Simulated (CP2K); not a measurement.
**CH7NO2Si (SMILES OCN[SiH2]O): a chain of runs**

Aim: a geometry optimisation (MNDO), then a structure relaxation, then a band of images between two shapes (MNDO) of CH7NO2Si. 

The calculation is run with CP2K 2026.2.

## (1) The system as given

CH7NO2Si: 12 atoms, total charge 0, spin state singlet. As SMILES, `OCN[SiH2]O`. The shape comes from a force field and isn't a relaxed structure. The run starts from this shape.

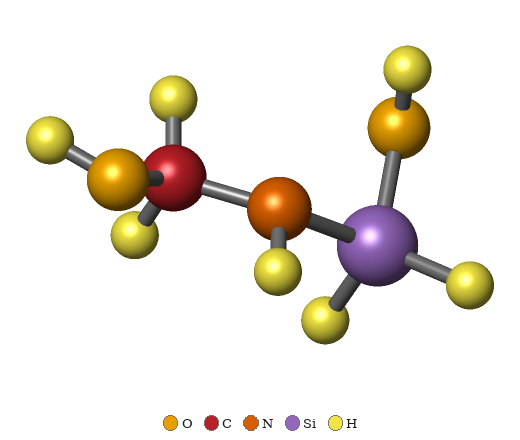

Viewed from a chosen angle; oxygen amber, carbon red, nitrogen orange, silicon purple, hydrogen yellow.

## (2) A geometry optimisation at MNDO (run 1)

File mol.inp:

```
&GLOBAL
  PROJECT mol
  RUN_TYPE GEO_OPT
  PRINT_LEVEL LOW
&END

&FORCE_EVAL
  METHOD QUICKSTEP
  &DFT
    CHARGE 0
    MULTIPLICITY 1
    &QS
      METHOD MNDO
      EPS_DEFAULT 1.0E-10
      &SE
        &COULOMB
          CUTOFF [angstrom] 50
          RC_RANGE [angstrom] 0
        &END
        &EXCHANGE
          CUTOFF [angstrom] 50
          RC_RANGE [angstrom] 0
        &END
      &END
    &END
    &POISSON
      PERIODIC NONE
      POISSON_SOLVER ANALYTIC
    &END
    &SCF
      SCF_GUESS ATOMIC
      EPS_SCF 1.0E-06
      MAX_SCF 80
      ADDED_MOS 2
      &DIAGONALIZATION
        ALGORITHM STANDARD
      &END
      &MIXING
        METHOD DIRECT_P_MIXING
        ALPHA 0.4
      &END
    &END
    &PRINT
      &MOMENTS
        PERIODIC F
        REFERENCE COM
        MAX_MOMENT 1
      &END
      &MULLIKEN OFF
      &END
      &HIRSHFELD OFF
      &END
    &END
  &END
  &SUBSYS
    &CELL
      ABC [angstrom] 21.1 19.8 18.6
      PERIODIC NONE
    &END
    &COORD
      O     -2.038300    -0.969800     0.693000
      C     -1.016800    -0.613000    -0.180100
      N     -0.053100     0.071400     0.590900
      Si     1.600500     0.465700     0.060200
      O      1.269000     1.611400    -1.091500
      H     -2.805300    -1.235600     0.113800
      H     -1.361000     0.027400    -0.985300
      H     -0.598800    -1.531400    -0.609200
      H      0.043800    -0.411700     1.529900
      H      2.297300     1.007500     1.218000
      H      2.128900    -0.749300    -0.505900
      H      0.610900     2.272400    -0.799700
    &END
    &TOPOLOGY
      &CENTER_COORDINATES
      &END
    &END
  &END
&END

&MOTION
  &GEO_OPT
    OPTIMIZER BFGS
    MAX_ITER 100
    MAX_FORCE 4.5E-04
    RMS_FORCE 3.0E-04
  &END
  &PRINT
    &TRAJECTORY
      &EACH
        GEO_OPT 1
      &END
    &END
    &FORCES ON
      &EACH
        GEO_OPT 1
      &END
    &END
    &RESTART OFF
    &END
    &RESTART_HISTORY OFF
    &END
  &END
&END
```

Run with:

```
$ OMP_NUM_THREADS=1 cp2k.psmp mol.inp > mol.out
```

Output:

```text
CP2K| version string:                                       CP2K version 2026.2
 CP2K| Input file name                                                   mol.inp

[... 170 lines left out ...]
 SE_DIPOLE| Moment [Debye]         -0.21710148       0.68361740       0.44202542
[... 670 lines left out ...]
  Step     Update method      Time    Convergence         Total energy    Change
[... 653 lines left out ...]
 SE_DIPOLE| Derivative [a.u.]       0.00000000       0.00000000       0.00000000
[... 677 lines left out ...]
  *** SCF run converged in    10 steps ***
[... 633 lines left out ...]
 SE_DIPOLE| Derivative [a.u.]       0.00000000       0.00000000       0.00000000
[... 29 lines left out ...]
 -------------------------------------------------------------------------------
```

It took 3.6 s on 1 thread of Intel Xeon Platinum 8259CL at 2.50GHz (Skylake/Cascade Lake), shared host; peak memory 0.19 GiB.

The path in brief:

```csv
step,energy from the first frame kept (eV),largest force (eV/Å)
1,0.0000,1.0497
3,-0.1497,0.4079
5,-0.1787,0.3646
7,-0.1866,0.1545
9,-0.1903,0.1297
11,-0.1924,0.0549
13,-0.1929,0.0262
15,-0.1933,0.0424
17,-0.1952,0.0900
19,-0.1988,0.1042
21,-0.2001,0.1601
23,-0.2015,0.0756
25,-0.2021,0.0634
27,-0.2027,0.0232
29,-0.2028,0.0388
31,-0.2030,0.0181
33,-0.2031,0.0166
35,-0.2033,0.0419
37,-0.2034,0.0230
39,-0.2034,0.0052
41,-0.2034,0.0075
```

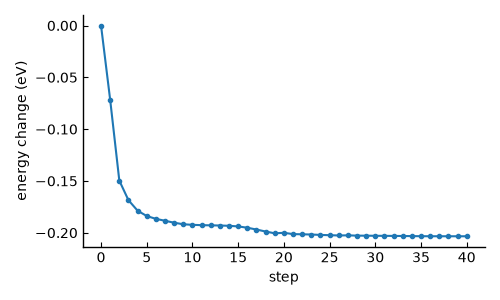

Energy along the run.

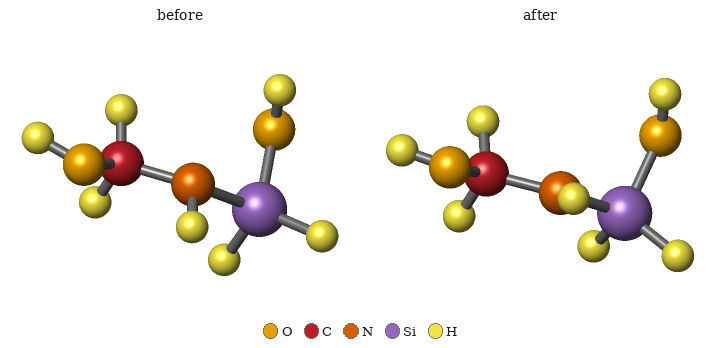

Before and after, at one scale.

After the run. Bond lengths: O1–C2 1.398 Å, C2–N3 1.437 Å, N3–Si4 1.733 Å, Si4–O5 1.655 Å, O1–H6 0.946 Å, C2–H7 1.134 Å, C2–H8 1.134 Å, N3–H9 0.994 Å, Si4–H10 1.385 Å, Si4–H11 1.382 Å, O5–H12 0.930 Å. Some angles: O1–C2–N3 109.1°, C2–N3–Si4 125.8°, N3–Si4–O5 107.1°, O1–C2–H7 110.8°, O1–C2–H8 110.5°, N3–C2–H7 110.5°, N3–C2–H8 110.6°, C2–O1–H6 111.1°, C2–N3–H9 115.0°, Si4–N3–H9 119.0°.

## (3) A structure relaxation at MNDO (run 2)

File gas.inp:

```
&GLOBAL
    PROJECT_NAME gas
    RUN_TYPE GEO_OPT
    PRINT_LEVEL LOW
&END GLOBAL

&FORCE_EVAL
    METHOD QUICKSTEP
    &DFT
        CHARGE 0
        MULTIPLICITY 1
        ! Quickstep
        &QS
            METHOD MNDO
            EPS_DEFAULT 1.0E-10
            &SE
                &COULOMB
                    CUTOFF [angstrom] 50
                    RC_RANGE [angstrom] 0
                &END COULOMB
                &EXCHANGE
                    CUTOFF [angstrom] 50
                    RC_RANGE [angstrom] 0
                &END EXCHANGE
            &END SE
        &END QS
        &POISSON
            PERIODIC NONE
            POISSON_SOLVER ANALYTIC
        &END POISSON
        ! SCF settings
        &SCF
            SCF_GUESS ATOMIC
            EPS_SCF 1.0E-06
            MAX_SCF 80
            ADDED_MOS 2
            &DIAGONALIZATION
                ALGORITHM STANDARD
            &END DIAGONALIZATION
            &MIXING
                METHOD DIRECT_P_MIXING
                ALPHA 0.4
            &END MIXING
        &END SCF
        &PRINT
            &MOMENTS
                PERIODIC F
                REFERENCE COM
                MAX_MOMENT 1
            &END MOMENTS
            &MULLIKEN OFF
            &END MULLIKEN
            &HIRSHFELD OFF
            &END HIRSHFELD
        &END PRINT
    &END DFT
    ! atoms, cell and kinds
    &SUBSYS
        ! box in angstrom
        &CELL
            ABC [angstrom] 20.4 20.2 19.2
            PERIODIC NONE
        &END CELL
        &COORD
            O     -1.719323    -0.891291     1.745225
            C     -0.436685    -1.112484     1.256364
            N     -0.053100     0.071400     0.590900
            Si     1.600500     0.465700     0.060200
            O      1.269000     1.611400    -1.091500
            H     -2.067541    -1.790162     2.000542
            H     -0.391549    -1.948953     0.567006
            H      0.222317    -1.317129     2.108506
            H     -0.392636     0.906453     1.149378
            H      2.297300     1.007500     1.218000
            H      2.128900    -0.749300    -0.505900
            H      0.610900     2.272400    -0.799700
        &END COORD
        &TOPOLOGY
            &CENTER_COORDINATES
            &END CENTER_COORDINATES
        &END TOPOLOGY
    &END SUBSYS
&END FORCE_EVAL

&MOTION
    &GEO_OPT
        OPTIMIZER BFGS
        MAX_ITER 100
        MAX_FORCE 4.5E-04
        RMS_FORCE 3.0E-04
    &END GEO_OPT
    &PRINT
        &TRAJECTORY
            &EACH
                GEO_OPT 1
            &END EACH
        &END TRAJECTORY
        &FORCES ON
            &EACH
                GEO_OPT 1
            &END EACH
        &END FORCES
        &RESTART OFF
        &END RESTART
        &RESTART_HISTORY OFF
        &END RESTART_HISTORY
    &END PRINT
&END MOTION
```

Run with:

```
$ OMP_NUM_THREADS=1 cp2k.psmp gas.inp > gas.out
```

Output:

```text
CP2K| version string:                                       CP2K version 2026.2
 CP2K| Input file name                                                   gas.inp

[... 121 lines left out ...]
 OPT| Total energy [hartree]                                      -42.9484149983
[... 312 lines left out ...]
 OPT| Convergence limit for RMS gradient                            0.0003000000
[... 305 lines left out ...]
 OPT| Maximum gradient is converged                                           NO
[... 302 lines left out ...]
 OPT| Convergence limit for maximum gradient                        0.0004500000
[... 284 lines left out ...]
 SE_DIPOLE| Derivative [a.u.]       0.00000000       0.00000000       0.00000000
[... 29 lines left out ...]
 -------------------------------------------------------------------------------
```

Wall time 2.5 s (1 thread of Intel Xeon Platinum 8259CL at 2.50GHz (Skylake/Cascade Lake), shared host); peak memory 0.19 GiB.

Steps, from the record of the run:

```csv
step,energy from the first frame kept (eV),largest force (eV/Å)
1,0.0000,0.8903
2,-0.0840,0.9147
3,-0.1519,0.4684
4,-0.1780,0.5681
5,-0.1950,0.3713
6,-0.2025,0.1113
7,-0.2054,0.1096
8,-0.2072,0.1190
9,-0.2083,0.1174
10,-0.2091,0.0681
11,-0.2096,0.0545
12,-0.2099,0.0324
13,-0.2100,0.0168
14,-0.2100,0.0155
15,-0.2100,0.0148
16,-0.2100,0.0148
```

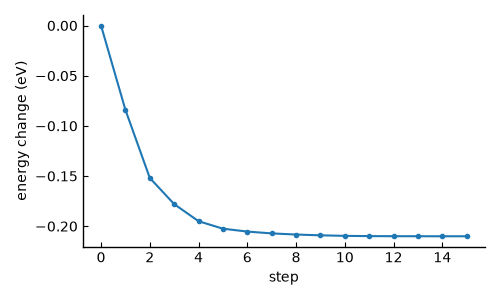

Energy along the run.

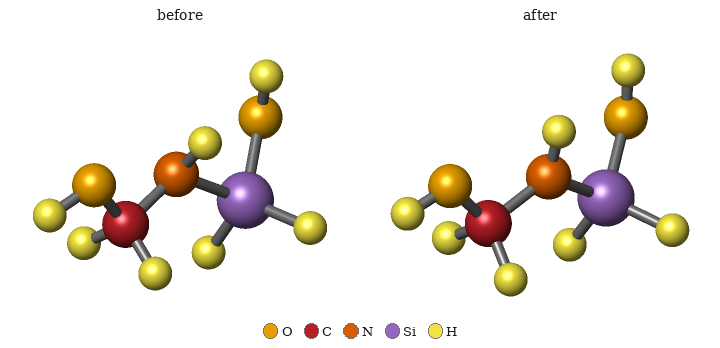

Before and after, at one scale.

After the run. Bond lengths: O1–C2 1.398 Å, C2–N3 1.437 Å, N3–Si4 1.733 Å, Si4–O5 1.654 Å, O1–H6 0.946 Å, C2–H7 1.133 Å, C2–H8 1.135 Å, N3–H9 0.994 Å, Si4–H10 1.388 Å, Si4–H11 1.382 Å, O5–H12 0.929 Å. Some angles: O1–C2–N3 109.2°, C2–N3–Si4 124.8°, N3–Si4–O5 107.0°, O1–C2–H7 111.0°, O1–C2–H8 110.5°, N3–C2–H7 110.2°, N3–C2–H8 110.7°, C2–O1–H6 111.1°, C2–N3–H9 114.8°, Si4–N3–H9 120.2°.

## (4) A band of images between two shapes at MNDO (band type CI-NEB, end cart set, images 5, spring 0.02 Eh/bohr^2) (run 3)

File start.xyz:

```xyz
12

O      8.710959     8.784930    10.228156
C      9.808632     9.025847     9.396276
N     10.802099     9.762894    10.128366
Si    12.379649    10.185852     9.550403
O     12.225580    11.602643     8.708613
H      8.004766     8.375092     9.749877
H      9.493876     9.597649     8.469240
H     10.238445     8.049489     9.011602
H     10.563113     9.968248    11.071448
H     13.201874    10.383143    10.647879
H     12.878983     9.229648     8.686078
H     11.590439    12.262002     8.871027
```

File image2.xyz:

```xyz
12

O      8.676378     8.836640    10.187581
C      9.819066     8.978395     9.439223
N     10.770981     9.812952    10.058840
Si    12.352891    10.198624     9.495318
O     12.283696    11.669459     8.808743
H      7.999707     8.346538     9.751749
H      9.573871     9.376803     8.434145
H     10.269519     7.984943     9.237842
H     10.479179    10.125268    10.947750
H     13.197706    10.240763    10.565841
H     12.789636     9.321104     8.543324
H     11.685783    12.335953     9.048605
```

File image3.xyz:

```xyz
12

O      8.641392     8.887146    10.142968
C      9.829774     8.931240     9.473923
N     10.737467     9.861833     9.993822
Si    12.327443    10.211861     9.440960
O     12.339036    11.736088     8.909000
H      7.998126     8.319812     9.755505
H      9.657260     9.150216     8.407427
H     10.296436     7.931368     9.467587
H     10.397030    10.279388    10.817689
H     13.191740    10.099557    10.482512
H     12.700211     9.413066     8.403539
H     11.782499    12.405865     9.224030
```

File image4.xyz:

```xyz
12

O      8.607043     8.934817    10.094111
C      9.843678     8.878081     9.499876
N     10.699594     9.910879     9.932518
Si    12.303441    10.225653     9.386793
O     12.392343    11.802912     9.011235
H      8.000014     8.295761     9.760817
H      9.744025     8.919456     8.396969
H     10.316551     7.893517     9.696347
H     10.317123    10.428814    10.679554
H     13.183386     9.958893    10.396362
H     12.609774     9.506637     8.265844
H     11.881441    12.472023     9.398535
```

File end.xyz:

```xyz
12

O      8.573120     8.978864    10.042720
C      9.861214     8.817654     9.523785
N     10.657591     9.962070     9.873149
Si    12.280331    10.239662     9.332082
O     12.444607    11.870929     9.116746
H      8.004576     8.274594     9.766960
H      9.831638     8.689459     8.398523
H     10.332369     7.864381     9.920581
H     10.239355    10.574165    10.535286
H     13.173019     9.817816    10.307142
H     12.517656     9.602228     8.128552
H     11.982936    12.535619     9.573436
```

File gas.inp:

```
&GLOBAL
   PROJECT gas
   RUN_TYPE BAND
   PRINT_LEVEL LOW
&END

&MOTION
   &BAND
      BAND_TYPE CI-NEB
      NUMBER_OF_REPLICA 5
      K_SPRING 0.02
      ROTATE_FRAMES T
      ALIGN_FRAMES T
      &CONVERGENCE_CONTROL
         MAX_FORCE 0.001
         RMS_FORCE 0.0007
         MAX_DR 0.005
         RMS_DR 0.003
      &END
      &CI_NEB
         NSTEPS_IT 5
      &END
      &OPTIMIZE_BAND
         OPT_TYPE DIIS
         &DIIS
            MAX_STEPS 60
            N_DIIS 3
            NO_LS T
            STEPSIZE 0.5
            MAX_STEPSIZE 1.0
            MAX_SD_STEPS 5
         &END
      &END
      &REPLICA
         COORD_FILE_NAME start.xyz
      &END
      &REPLICA
         COORD_FILE_NAME image2.xyz
      &END
      &REPLICA
         COORD_FILE_NAME image3.xyz
      &END
      &REPLICA
         COORD_FILE_NAME image4.xyz
      &END
      &REPLICA
         COORD_FILE_NAME end.xyz
      &END
      &PROGRAM_RUN_INFO
         INITIAL_CONFIGURATION_INFO T
      &END
      &CONVERGENCE_INFO ON
      &END
   &END
   &PRINT
      &RESTART OFF
      &END
      &RESTART_HISTORY OFF
      &END
   &END
&END

&FORCE_EVAL
   METHOD Quickstep
   &DFT
      &QS
         METHOD MNDO
         EPS_DEFAULT 1.0E-10
         &SE
            &COULOMB
               CUTOFF [angstrom] 50
               RC_RANGE [angstrom] 0
            &END
            &EXCHANGE
               CUTOFF [angstrom] 50
               RC_RANGE [angstrom] 0
            &END
         &END
      &END
      &POISSON
         PERIODIC NONE
         POISSON_SOLVER ANALYTIC
      &END
      &SCF
         SCF_GUESS ATOMIC
         EPS_SCF 1.0E-06
         MAX_SCF 80
         ADDED_MOS 2
         &DIAGONALIZATION
            ALGORITHM STANDARD
         &END
         &MIXING
            METHOD DIRECT_P_MIXING
            ALPHA 0.4
         &END
      &END
      &PRINT
         &MULLIKEN OFF
         &END
         &HIRSHFELD OFF
         &END
      &END
   &END
   &SUBSYS
      &CELL
         ABC 21.2 20.4 19.2
         PERIODIC NONE
      &END
      &TOPOLOGY
         COORD_FILE_NAME start.xyz
         COORD_FILE_FORMAT XYZ
      &END
   &END
&END
```

Run with:

```
$ OMP_NUM_THREADS=1 cp2k.psmp -i gas.inp -o gas.out
```

Output:

```text
CP2K| version string:                                       CP2K version 2026.2
 CP2K| Input file name                                                   gas.inp

[... 148 lines left out ...]
 BAND TOTAL ENERGY [au]        =                             -214.87130599511431
[... 84 lines left out ...]
 BAND TOTAL ENERGY [au]        =                             -214.88200865551462
[... 84 lines left out ...]
 BAND TOTAL ENERGY [au]        =                             -214.88242445843505
[... 49 lines left out ...]
 dump_neb_final: Done!
[... 14 lines left out ...]
 -------------------------------------------------------------------------------
```

Run time: 5.7 s. Hardware: 1 thread of Intel Xeon Platinum 8259CL at 2.50GHz (Skylake/Cascade Lake), shared host; peak memory 0.19 GiB.

## (5) Outcome

```
                            quantity            value
run 1, MNDO: total energy at the end     -42.97684 Eh
          run 1, MNDO: dipole moment           0.87 D
      run 1, MNDO: heat of formation  -149.4 kcal/mol
run 2, MNDO: total energy at the end     -42.97617 Eh
          run 2, MNDO: dipole moment           1.31 D
      run 2, MNDO: heat of formation  -149.0 kcal/mol
```

In words: The optimisation (run 1, MNDO) took 40 steps. The optimisation (run 2, MNDO) took 15 steps.
